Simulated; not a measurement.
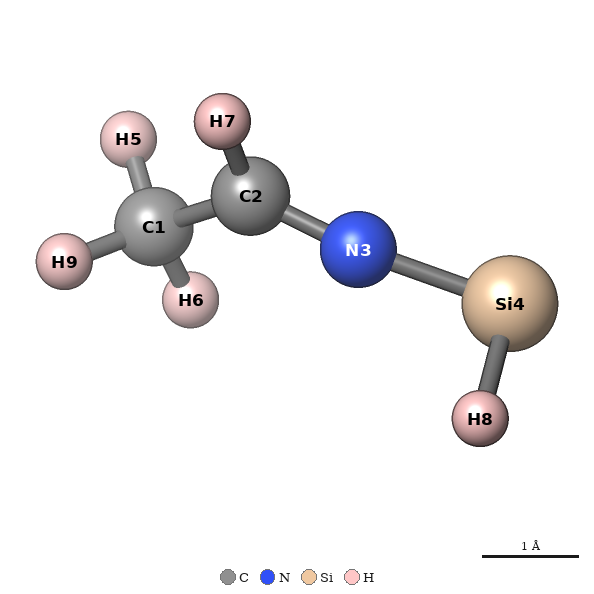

Orthographic view. Depth is shown by fading: the farther an atom, the more it takes the colour of the background. The computed structure is the end point of a PBE-D4/def2-SVP optimisation. No frequency run is at hand to confirm it as a minimum.

Give the geometry as a Z-matrix, atoms in numerical order, with these reference atoms: 2 to 1; 3 to 2, 1; 4 to 3, 1, 2; 5 to 1, 2, 3; 6 to 1, 5, 2; 7 to 2, 3, 1; 8 to 4, 3, 7; 9 to 1, 6, 5.

```
C  
C    1   1.503
N    2   1.268   1   124.7
Si   3   1.690   1   147.5   2  -162.6
H    1   1.112   2   110.4   3  -123.6
H    1   1.107   5   109.4   2  -122.6
H    2   1.117   3   119.2   1   179.2
H    4   1.549   3    93.3   7   106.8
H    1   1.112   6   109.2   5   116.1
```

Cost: the calculation behind this (9 atoms in its input) took 43 s of wall time on 2 threads of Arm Neoverse V1. The host was shared, so the time is rough. The program was a development build.
